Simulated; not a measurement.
# BH5OSn (SMILES [BH2][SnH2][OH]): what the fields show

```xyz
8

B    -1.0770    0.5776   -1.0029
Sn    0.6635    0.2253    0.3727
O     0.8997   -1.7076    0.7277
H    -1.8435   -0.3016   -1.2580
H    -1.2633    1.6548   -1.4834
H     0.4448    0.9947    1.8926
H     2.1903    0.6475   -0.2576
H     0.0778   -2.1479    0.9530
```

Geometry: PBE0-D4/def2-TZVP; core potentials replace the inner electrons of Sn.

Theory: RKS PBE0-D4/def2-TZVPP.

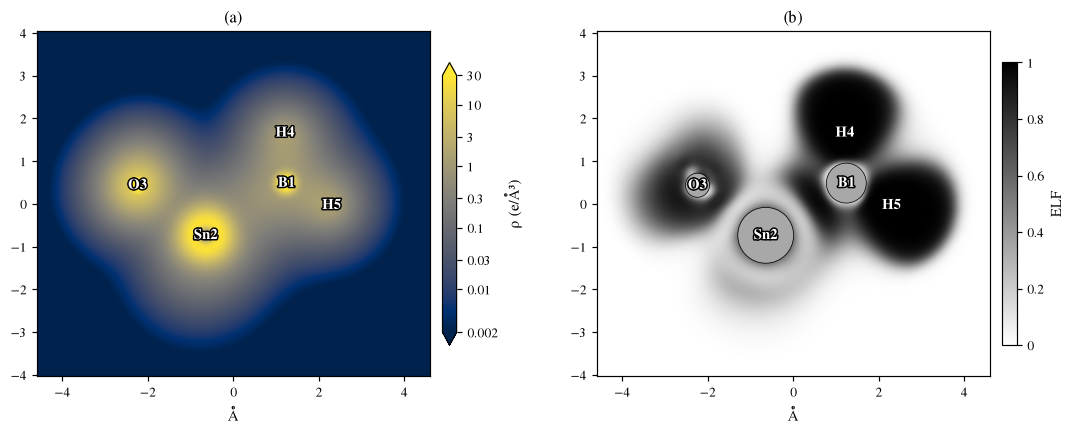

Figure 1. (a) electron density; (b) electron localisation function on the plane of atoms B1, Sn2 and O3. Grey discs cover the atomic cores in the ELF map.

Q: Read the bonding off the picture.

A: Atoms in the plane: B, Sn, O and H.
Sn–O (1.98 Å): ρ at the midpoint is about 0.81 e/Å³; the ELF peaks at about 0.85 in the valence shell of O, 0.6 Å from its nucleus, and drops to about 0.15 between the two atoms.
Sn–B (2.25 Å): ρ at the midpoint is about 0.65 e/Å³; the ELF peaks at about 0.95 in the valence shell of B, 0.8 Å from its nucleus, and drops to about 0.20 between the two atoms.
B–H (1.19 Å): ρ is about 1.3 e/Å³ halfway; the ELF climbs to about 1 towards the hydrogen, as it does in any bond to H; a covalent bond by its length.
The ELF also peaks beside O3, away from the bonds: lone-pair regions.

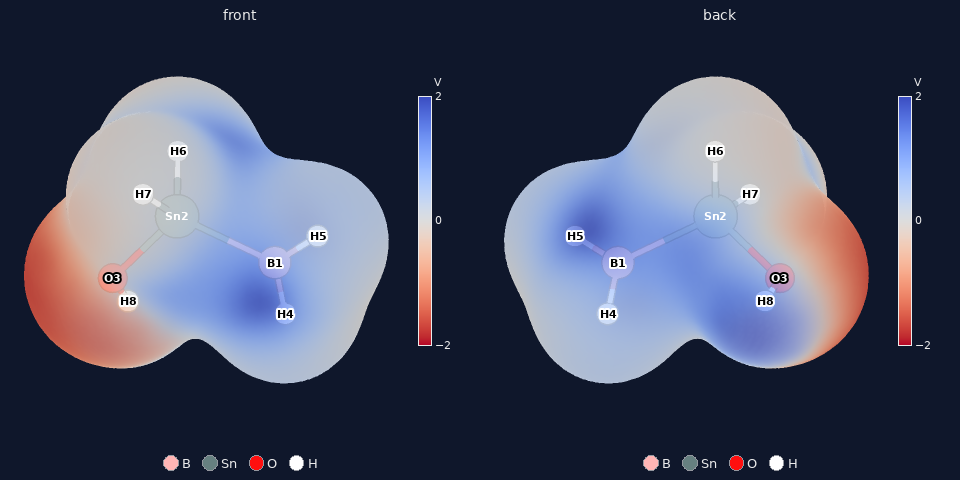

Figure 2. The electrostatic potential painted on the density surface at 0.001 e/bohr³, seen from the front and from behind; red is negative and blue positive.

Q: Where is the surface potential most negative and most positive?

A: The most negative region (about −1.6 V, or −37 kcal/mol for a unit charge) lies over O3, the most positive (about +1.8 V, or +42 kcal/mol for a unit charge) over B1. O3 is a likely acceptor of a hydrogen bond.

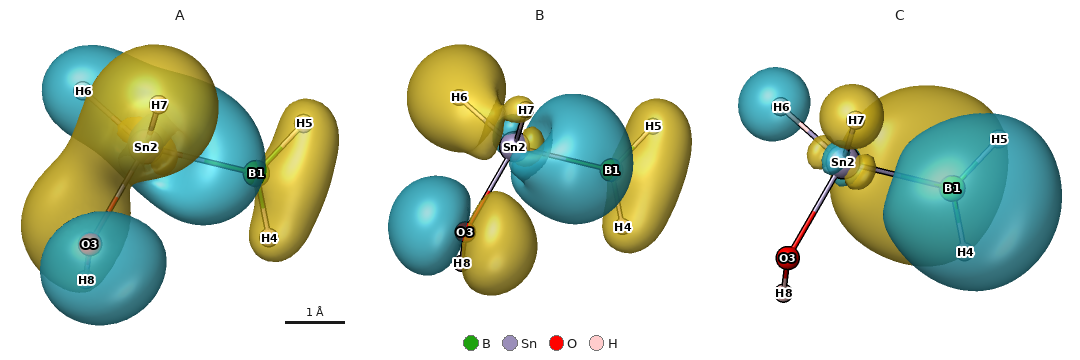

Figure 3. Three frontier orbitals at ±0.08 Å⁻³ᐟ² (yellow and cyan are the two phases), in no order.

Q: Which picture is the HOMO−1, the HOMO and the LUMO?

A: A is the HOMO−1 (−8.43 eV). By Hirshfeld shares it lies mainly on O3 (about 40 %), Sn2 (about 25 %), H7 (about 10 %) and B1 (about 10 %). B is the HOMO (−7.70 eV). By Hirshfeld shares it lies mainly on O3 (about 40 %), Sn2 (about 20 %), B1 (about 20 %) and H6 (about 10 %). C is the LUMO (−2.76 eV). Its weight (Hirshfeld) is mainly on B1 (about 65 %), Sn2 (about 15 %), H4 (about 5 %) and H5 (about 5 %).

Q: What is the HOMO–LUMO gap?

A: 4.94 eV between the orbital energies.

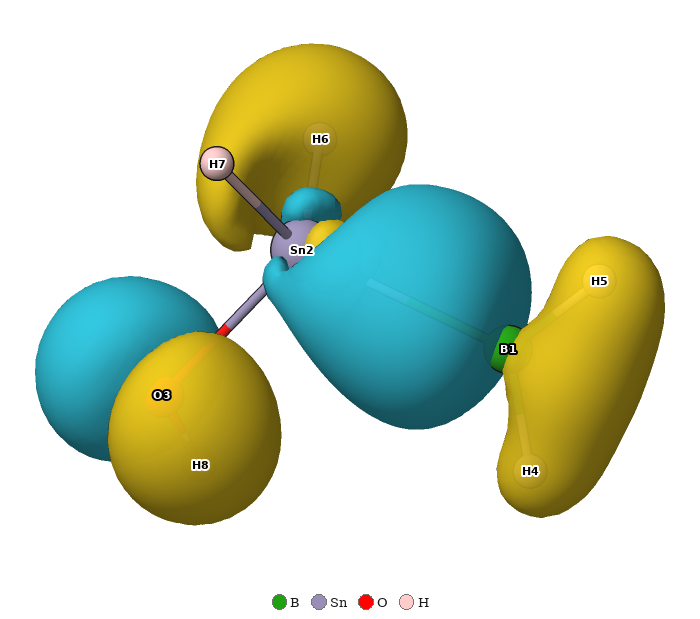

Figure 4. The HOMO at ±0.1 Å⁻³ᐟ² (yellow and cyan are the two phases), seen at a tilt.

Q: Describe this orbital and give its energy.

A: It lies mainly on O3 (about 40 %), Sn2 (about 20 %), B1 (about 20 %) and H6 (about 10 %). Its energy is −7.70 eV.

The PBE0-D4/def2-TZVPP single point behind this (8 atoms in its input) took 1.8 s of wall time on 2 threads of Arm Neoverse V2. The command was `dft run in.yaml --threads 2 --pin off --events-out ev --progress --plain --max-ram 4352MiB`. The host was shared, so the time is rough. The program was a development build.
